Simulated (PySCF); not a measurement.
# C2H7F3OSi2: what the fields show

Input file:

```
{"job": {"kind": "uv", "xc": "PBE0", "basis": "def2-SVPD", "nstates": 8, "ntriplets": 3}, "charge": 0, "multiplicity": 1}
O      1.760582     0.615919     1.610442
Si     1.966719    -0.182065     0.223098
C      0.419417    -1.226573    -0.249737
Si    -1.067278    -0.323660    -0.969764
C     -1.704240     0.888455     0.420627
F     -1.938756     0.269771     1.597156
F     -0.816451     1.876033     0.709408
F     -2.849706     1.513818     0.092024
H      1.079899     1.269142     1.754257
H      3.066940    -1.072474     0.566190
H      2.258414     0.714858    -0.896794
H      0.731069    -1.980070    -0.971336
H      0.104925    -1.774889     0.640824
H     -0.774512     0.577096    -2.084195
H     -2.241436    -1.157370    -1.233905
```

Launched as:

```sh
OMP_NUM_THREADS=1 python probes_run.py task.json out
```

Geometry: GFN2-xTB.

These are results of PBE0/def2-SVPD, SCF density, gas phase (PySCF 2.14.0), not measurements.

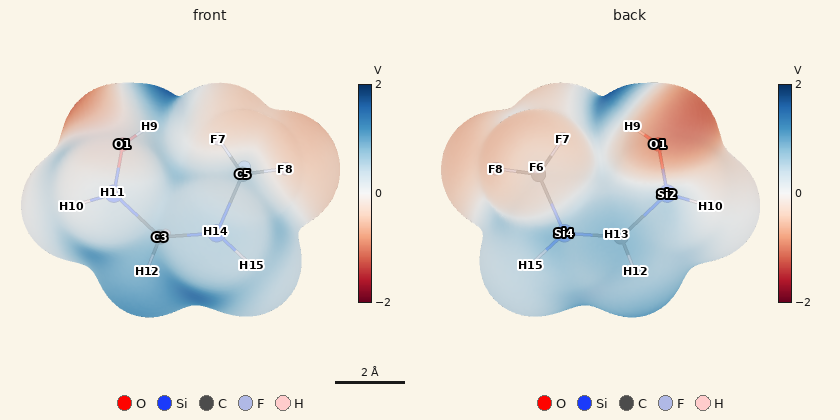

Figure 1. The electrostatic potential painted on the density surface at 0.001 e/bohr³, seen from the front and from behind; the colour scale runs from red (negative) to blue (positive).

**Where is the surface potential most negative and most positive?**

The most negative region (about −1.1 V) lies over O1, the most positive (about +1.5 V) over Si4 and H9. O1 is a likely acceptor of a hydrogen bond.

**What dipole moment does the calculation give?**

Its dipole moment is 2.64 D.

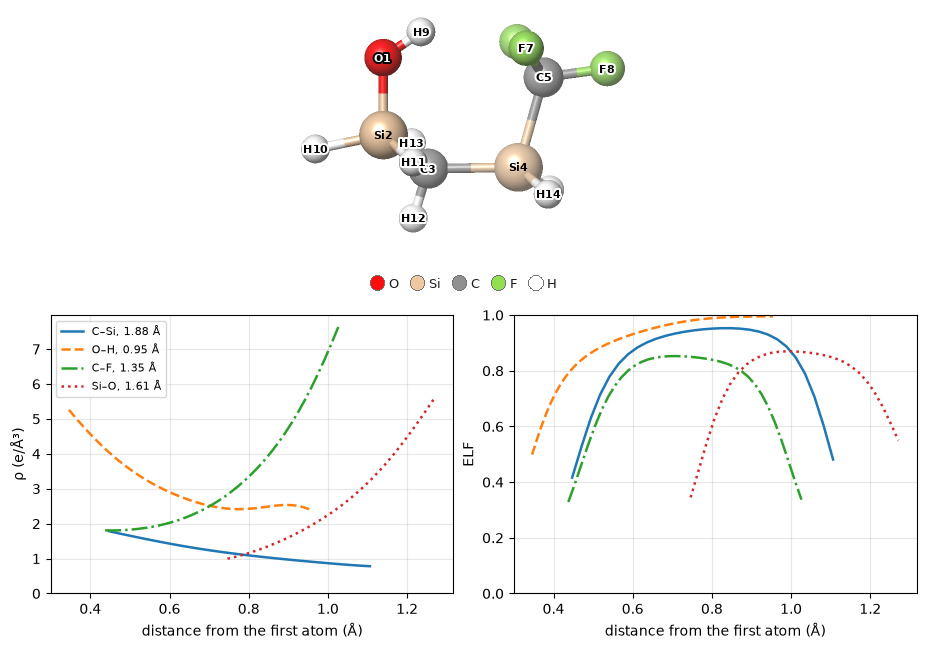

Figure 2. Electron density and ELF along straight lines between neighbouring atoms. The curves leave out the atomic cores. The structure is drawn too.

**Compare the contacts.**

C–Si (1.88 Å): the density is about 0.93 e/Å³ at the midpoint; the ELF peaks at about 0.95 between the atoms: localised, covalent bonding.
O–H (0.95 Å): ρ is about 3.8 e/Å³ halfway; the ELF climbs to about 1 towards the hydrogen, as it does in any bond to H (an ordinary covalent bond to hydrogen).
C–F (1.35 Å): ρ is about 2.3 e/Å³ halfway, with its minimum of 1.8 e/Å³ about 0.5 Å from C; the ELF peaks at about 0.85 between the atoms; a shared but strongly polarised pair.
Si–O (1.61 Å): ρ is about 1.2 e/Å³ halfway; the ELF peaks at about 0.85 between the atoms; a polar covalent bond.

Time and hardware: a run of the TDDFT PBE0/def2-SVPD calculation behind this (15 atoms in its input) took 2.3 min on one thread of Intel Xeon at 2.5 GHz, with a peak memory of 0.94 GiB. The host was shared, so the time is rough.
